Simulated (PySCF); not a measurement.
Nb(CH2)Me3 (C4H11Nb).

Level of theory: LC-wPBE/def2-SVP (PySCF), at a geometry from GFN2-xTB. Core potentials replace the inner electrons of Nb; spin–orbit coupling isn't included. This is a single-reference result, which may miss multireference character in this system. No frequency check shows the geometry to be a minimum. GFN2-xTB bond lengths at metals and heavier atoms can be off by up to 0.1 Å and shapes distorted, which carries into these values. Without diffuse functions Rydberg states are missing, so the states' numbers hold for this basis only.

Geometry (Å), atoms numbered from 1:

```
Nb1     -0.0039   -0.0458   -0.0004
C2       0.0051    0.3601   -1.9536
H3       0.9064    0.4603   -2.5687
H4      -0.8908    0.4989   -2.5694
C5      -1.9669   -1.0134    0.4729
H6      -2.1413   -0.9778    1.5589
H7      -1.9772   -2.0721    0.1773
H8      -2.8309   -0.5338   -0.0105
C9       0.1025    2.0572    0.8242
H10      0.9660    2.6206    0.4555
H11      0.1828    2.0038    1.9218
H12     -0.7917    2.6435    0.5852
C13      1.8768   -1.1736    0.4558
H14      2.7720   -0.7748   -0.0434
H15      1.7921   -2.2324    0.1729
H16      2.0670   -1.1415    1.5395
```

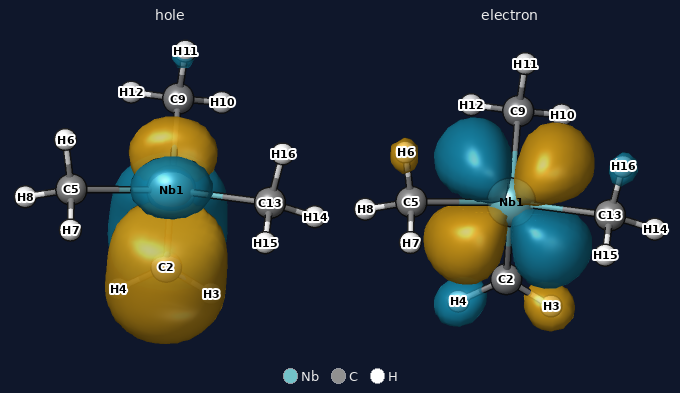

Leading natural transition orbital pair of S₁ (TDA singlet states); the surfaces enclose about 85 % of each orbital's density.

Question: Where does the state lie, and where do hole and electron sit?

Answer: 2.03 eV (611 nm), f = 0.001 (very weak), mixed metal–ligand; the leading pair carries 100 %; hole on C2 (45 %) and Nb1 (41 %), electron on Nb1 (79 %) and C2 (5 %); their centroids lie 1.1 Å apart. In canonical orbitals it is mainly HOMO → LUMO (96 %). The HOMO–LUMO gap is 8.79 eV.

Timing: the PySCF run behind this (16 atoms in its input) needed 9.2 min on one thread of Intel Xeon at 2.5 GHz (Skylake/Cascade Lake). The host was shared with other jobs, which can slow a run.
